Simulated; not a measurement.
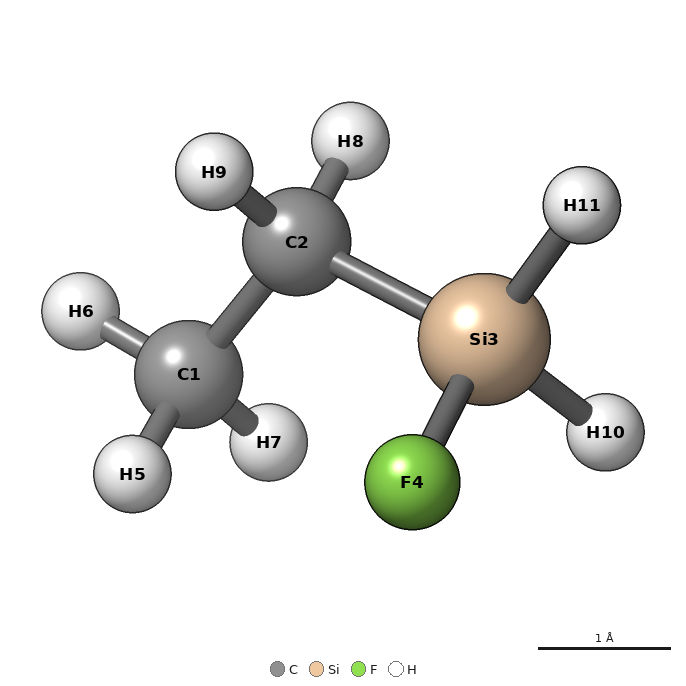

Simulated data, not a measurement (program: the program).

Atoms carry their numbers in the input. State: charge +1, doublet. Geometry: the geometry of the neutral molecule.

Question: What is the geometry at Si3?

Answer: Si3 has 4 neighbours (C2 at 1.86, F4 at 1.61, H10 at 1.49, H11 at 1.49 Å); the arrangement is tetrahedral.

Question: How are the neighbours of atom 2 arranged?

Answer: C2 has 4 neighbours (C1 at 1.53, Si3 at 1.86, H8 at 1.10, H9 at 1.10 Å); the arrangement is tetrahedral.

Question: What is the geometry at C1?

Answer: C1 has 4 neighbours (C2 at 1.53, H5 at 1.09, H6 at 1.09, H7 at 1.09 Å); the arrangement is tetrahedral.

Question: What is the dihedral angle C1–C2–Si3–F4?

Answer: 60° in size, that is gauche.

The PBE-D4/def2-TZVPP run behind this (11 atoms in its input) took 8.5 s (wall time) on 2 threads of AMD EPYC 7R13. The host was shared, and the program was a development build.
